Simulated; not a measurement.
Single-point calculation, with input and output: AlO$_{2}$

AlO$_{2}$ (P6/mmm, 3 atoms in the cell), computed with DFT PBE, scalar-relativistic, plane waves, PAW, no spin polarisation.

The structure was made by swapping elements on the sites of another compound; it need not be a known phase. It belongs to a series of runs on one base structure; here: TbCd2 type (P6/mmm, No. 191). Figures and captions count atoms from 1; the log counts them from 0 in places.

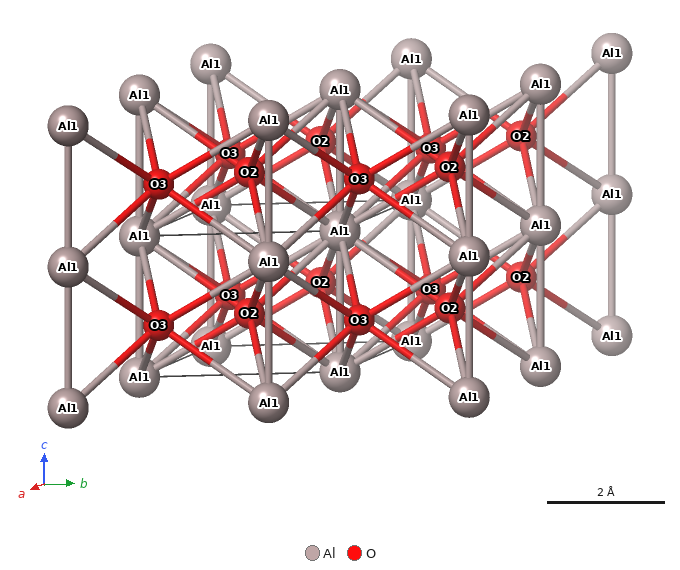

**Figure 1.** The input geometry (ball-and-stick view of the cell of the calculation, repeated 2 × 2 × 2, seen slightly off an axis; atoms are numbered from 1 in the order of the input).

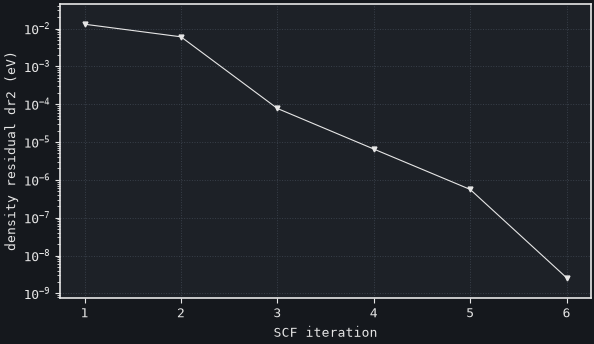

**Figure 2.** Convergence of the self-consistent field: density residual dr2 against the SCF iteration. The residual falls at every step.

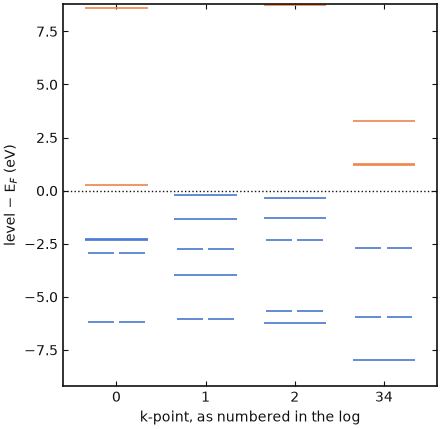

**Figure 3.** Kohn–Sham levels near the Fermi level (dotted) at the few k-points that the log prints; levels within 0.02 eV of each other stand side by side. The system is metallic on the full mesh.

The input and output of the run follow.

Input file:
```yaml
crystal:
  lattice:
    - [3.4960568657, 0.0, 0.0]
    - [-1.7480284329, 3.0276740588, 0.0]
    - [0.0, 0.0, 2.4590012418]
  atoms:
    - { symbol: Al, position: [0.0, 0.0, 0.0] }
    - { symbol: O, position: [0.3333333333, 0.6666666667, 0.5] }
    - { symbol: O, position: [0.6666666667, 0.3333333333, 0.5] }
basis:
  ecutwfc: 420
kpoints:
  mp_grid: { grid: [6, 6, 8] }
hamiltonian:
  xc: pbe
scf:
  occupations: { method: gaussian, width: 0.1 }
  lower_state_search: "off"
output:
  forces: true
  stress: true
  eigenvalues: true
```

Run as:
```bash
dft run input.yaml --threads 1 --pin off --max-ram 2560MiB --backend cpu --events-out ev --progress --plain --runs-dir out
```

Output:
```
Engine: dft, x86_64-unknown-linux-gnu
Pseudopotentials: kind: paw
Pseudopotential: Al, paw, valence charge 3, recommended cutoff 420 eV (normal), Al.paw
Pseudopotential: O, paw, valence charge 6, recommended cutoff 420 eV (normal), O.paw
Functional definition: PBE
  parameter kappa = 0.804
  parameter beta = 0.06672455060314922
  exchange = pbe_x(kappa = kappa, mu = beta*pi^2/3)
  correlation = pbe_c(beta = beta)
Crystal: 3 atoms, lattice volume = 26.028 Å³
Basis set: ecut = 420 eV, 495 PW (Γ), exchange–correlation on 48×48×36 points (8 copies of the dense FFT grid, shifted against one another)
Bands: 12, of which v1, the nominal top of the filled ones, is band 8 counted from 1 (7 counted from 0)
Symmetry: 24 space group operations
Space group: P6/mmm (ITA 191), of the structure as read, at distance tolerance 3.0e-5 Å
k-points: 35 of 288
Non-local potential: Al, projectors of the file, l = 0: 2, l = 1: 2, l = 2: 1
Non-local potential: O, projectors of the file, l = 0: 2, l = 1: 2, l = 2: 1
PAW form: soft (Blöchl's): semilocal exchange-correlation on the pseudo side does not see the compensation charge
PAW one-centre angular grid: Al, 110 points (default); XC on 64 Gauss nodes
PAW one-centre angular grid: O, 110 points (default); XC on 64 Gauss nodes
Initial density: superposition of atomic densities (neutral atoms: chi_scale 0, normalization atom), corrected by the library's trained network
Initial wavefunctions: pseudopotential atomic-orbital guess
Functional: x = pbe(κ = 0.804, μ = 0.2195149727645171), c = pbe(β = 0.06672455060314922)
SCF iter   1: F=—  HF=-1667.621797 eV  |F-HF|=—  |Δ(HF+E_count)|=         —  Δρ=5.97e-3  dr2=1.30e-2  ethr=1.77e-3  ⟨swp⟩=5.1  Hψ=2325  notcnv=0
preconditioner: auto → none  [metal: Δε(μ)=0.046 eV  Ē_g=13.991 eV  σ=0.100 eV  W_gap=0.25  n_scr=6 (ndim 8)  ℏωp=28.2 eV  f_vac=0.000  D(μ)=1.22/eV (n_scr^D=8)  sad-step TF]
SCF iter   2: F=—  HF=-1667.619950 eV  |F-HF|=—  |Δ(HF+E_count)|=   1.85e-3  Δρ=3.95e-3  dr2=6.04e-3  ethr=8.64e-5  ⟨swp⟩=1.0  Hψ=700  notcnv=0
SCF iter   3: F=—  HF=-1667.618501 eV  |F-HF|=—  |Δ(HF+E_count)|=   1.45e-3  Δρ=4.30e-4  dr2=7.71e-5  ethr=4.02e-5  ⟨swp⟩=1.8  Hψ=518  notcnv=0
SCF iter   4: F=—  HF=-1667.618322 eV  |F-HF|=—  |Δ(HF+E_count)|=   1.79e-4  Δρ=1.20e-4  dr2=6.52e-6  ethr=5.14e-7  ⟨swp⟩=2.5  Hψ=624  notcnv=0
SCF iter   5: F=—  HF=-1667.618320 eV  |F-HF|=—  |Δ(HF+E_count)|=   1.86e-6  Δρ=3.65e-5  dr2=5.58e-7  ethr=4.35e-8  ⟨swp⟩=1.0  Hψ=411  notcnv=0
SCF iter   6: F=-1667.618320 eV  HF=-1667.618320 eV  |F-HF|=1.54e-9  |Δ(HF+E_count)|=   1.64e-7  Δρ=3.37e-6  dr2=2.58e-9  ethr=6.67e-10  ⟨swp⟩=5.4  Hψ=1698  notcnv=0
SCF 1 converged in 6 iterations: F = -1667.618320 eV  dr2 = 2.58e-9
  greatest PAW one-centre occupation: 0.893 electrons in one spin orbital (limit 2), on the O atom at site 2 (counted from 0), in its partial waves of l = 0
SCF converged after 6 iterations
Free energy (F): -1667.618320 eV
Harris-Foulkes:  -1667.618320 eV  (|F-HF|=1.54e-9)
Internal energy: -1667.612331 eV  (E = F + TS)
E sigma→0 (E₀):  -1667.615326 eV
Entropy (-TS):   -0.005989 eV (-1.996 meV/atom)
Fermi energy:    9.923308 eV
--- Per-component energies (eV) ---
  E_band       = 28.252009
  E_kinetic    = 373.288336
  E_local      = -634.902336  (includes V_loc(G=0)·N_el)
  E_nonlocal   = 104.828414
  E_hartree    = 237.539179
  E_xc         = -187.713205
  E_vxc        = -218.093702  (∫ρ·V_xc dr)
  E_paw        = -780.593614  (= ΣΔE_a)
  E_vpaw       = -71.951607  (= ΣTr[D̂ρ^β])
  E_aug_tail   = 0.004645  (compensation charges beyond the density's cutoff)
  E_ewald      = -780.063750
  E_smearing   = -0.005989  (= −TS)
  E_closure    = 0.000000  (closes the sum)
  Σ components = -1667.618320   (vs F -1667.618320, Δ=0.00e0)
--- Forces (eV/Å), atoms counted from 1 ---
  atom   1  Al    -0.00000000    -0.00000000     0.00000000
  atom   2  O     -0.00000000    -0.00000000     0.00000000
  atom   3  O      0.00000000     0.00000000     0.00000000
  max |Σ_I F_I| component: 3.70e-17 eV/Å
--- Stress (GPa, compression-positive) ---
       -6.230926       0.000000       0.000000
        0.000000      -6.230926       0.000000
        0.000000       0.000000      37.525538
  P = ⅓ Tr σ = 8.3546 GPa (83.546 kbar)
--- Band table (eV; the first three rows and the last of 35) ---
  k-point 0: bands = ["-11.7572", "-6.0305", "3.7240", "3.7240", "6.9960", "6.9960", "7.6219", "7.6496", "10.1983", "18.5143", "19.2879", "19.2879"]
  k-point 1: bands = ["-11.5679", "-5.9158", "3.8762", "3.8762", "5.9521", "7.1613", "7.1613", "8.5833", "9.7158", "18.9149", "19.2716", "19.2716"]
  k-point 2: bands = ["-11.0658", "-5.6221", "3.6914", "4.2675", "4.2675", "7.5952", "7.5952", "8.6132", "9.5606", "18.6696", "19.1982", "19.1982"]
  k-point 34: bands = ["-8.0339", "-8.0339", "1.9668", "3.9677", "3.9677", "7.2324", "7.2324", "11.1103", "11.1868", "13.1863", "18.7741", "18.7741"]
```

Summary:

```tsv
quantity	value
outcome	converged
space group (tolerance 0.01 Å)	P6/mmm (191)
electrons treated	15
free energy	−1667.6183 eV
Fermi energy	9.923 eV
gap on the k-point mesh	none (metallic)
pressure	8.35 GPa
largest force (length of the vector)	under 0.001 eV/Å
hardware	1 thread of Intel Xeon (Granite Rapids), 192 GiB of memory available, shared host
peak memory	0.31 GiB
```

Notes:

The cell holds an odd number of electrons but the run has no spin polarisation, so it comes out as a metal.

The PBE single point behind this (3 atoms in its input) took 0.47 s of wall time on one thread of Intel Xeon 6975P-C (Granite Rapids). The machine was shared, and the program was a development build.
